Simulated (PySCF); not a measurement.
```xyz
19

C    -2.1915    1.1563   -0.7425
C    -1.1216    0.3539   -0.0060
C    -1.7571   -0.7919    0.7891
C    -0.1265   -0.2106   -0.9898
N     1.1147   -0.4159   -0.8476
N     1.7792   -0.1403    0.2874
Si    3.4985   -0.3534    0.3496
H    -2.7407    0.5145   -1.4285
H    -2.8976    1.5875   -0.0354
H    -1.7384    1.9633   -1.3142
H    -0.6074    1.0253    0.6947
H    -2.4545   -0.4032    1.5287
H    -2.2990   -1.4549    0.1178
H    -0.9952   -1.3750    1.3027
H    -0.5177   -0.5063   -1.9542
H     1.2475    0.2595    1.0564
H     3.8207   -1.7591    0.1096
H     4.1572    0.4979   -0.6416
H     3.8198    0.0614    1.7165
```

Geometry: GFN2-xTB.

Computed with PySCF, PBE0/pcSseg-1, SCF density, gas phase, non-relativistic.

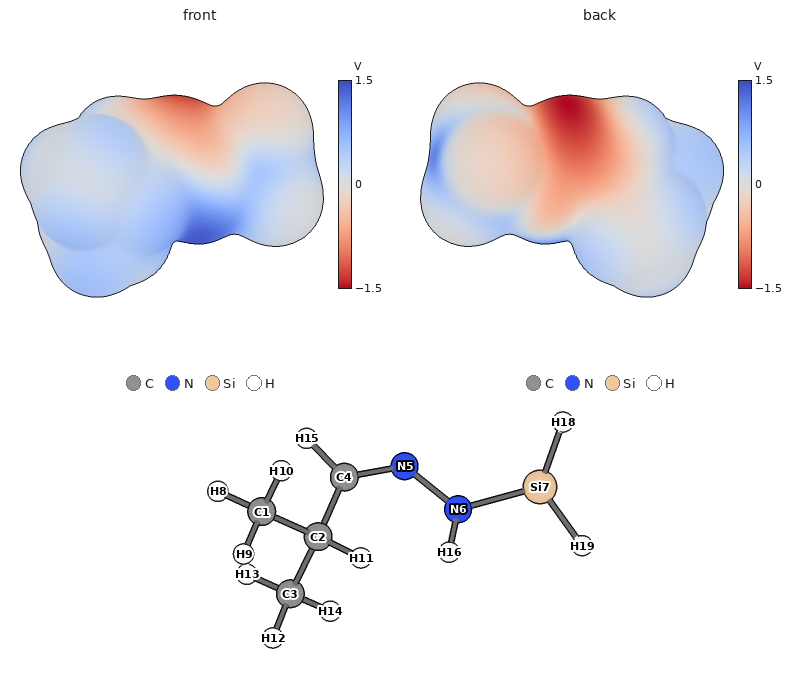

C$_{4}$H$_{12}$N$_{2}$Si (SMILES CC(C)/C=N\N[SiH3]). The electrostatic potential painted on the density surface at 0.001 e/bohr³, seen from the front and from behind; the colour scale runs from red (negative) to blue (positive). The bare structure is drawn below in the same view.

Question: Where is the surface potential most negative and most positive?

Answer: The most negative region (about −1.5 V) lies over N5, the most positive (about +1.3 V) over H16. N5 is a likely acceptor of a hydrogen bond.

Question: How polar is the molecule by this calculation?

Answer: Its dipole moment is 2.12 D.

Cost: the PBE0/pcSseg-1 NMR shielding run behind this (19 atoms in its input) took 29 s (wall time) on one thread of Arm Neoverse V2, with a peak memory of 0.83 GiB. The host was shared with other jobs.
